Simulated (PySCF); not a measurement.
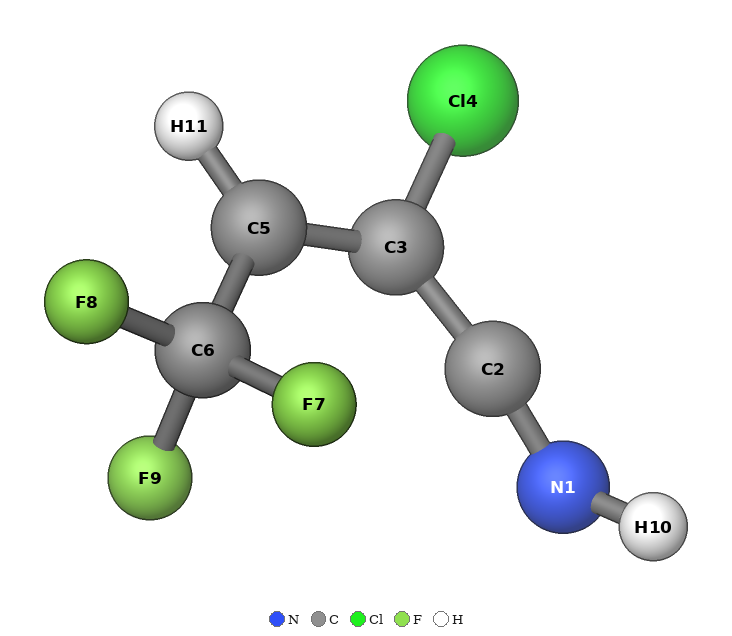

Charge 0, doublet. Computed geometry: GFN2-xTB optimisation. No frequency run is at hand to confirm it as a minimum. Level of theory: UKS B3LYP, pcH-1 on C Cl F H N, non-relativistic (PySCF 2.14.0). Fermi-contact and spin-dipolar terms alone, no spin-orbit part.

### Which nucleus has the largest dipolar (anisotropic) hyperfine coupling?

13C at C5: principal values −52.0, −50.8, 102.9 MHz.

List the isotropic and dipolar parts for the nuclei with the largest dipolar parts, one of each equivalent set.

| atom | isotope | a_iso (MHz) | dipolar part (MHz) |
| --- | --- | --- | --- |
| C5 | 13C | 52.8 | −52.0, −50.8, 102.9 |
| F9 | 19F | 86.2 | −47.8, −43.9, 91.7 |
| C2 | 13C | 21.7 | −33.0, −31.8, 64.9 |
| F7 | 19F | 26.4 | −28.1, −24.2, 52.4 |
| H11 | 1H | −43.6 | −25.1, −0.3, 25.4 |
| F8 | 19F | 3.9 | −14.6, −9.4, 24.0 |
| N1 | 14N | 28.8 | −8.4, −7.6, 16.0 |
| H10 | 1H | 119.1 | −8.8, −4.7, 13.5 |

Cost: the PySCF run behind this (11 atoms in its input) needed 95 s (wall time) on one thread of Arm Neoverse V2, with a peak memory of 0.92 GiB. The host was shared with other jobs, which can slow a run.
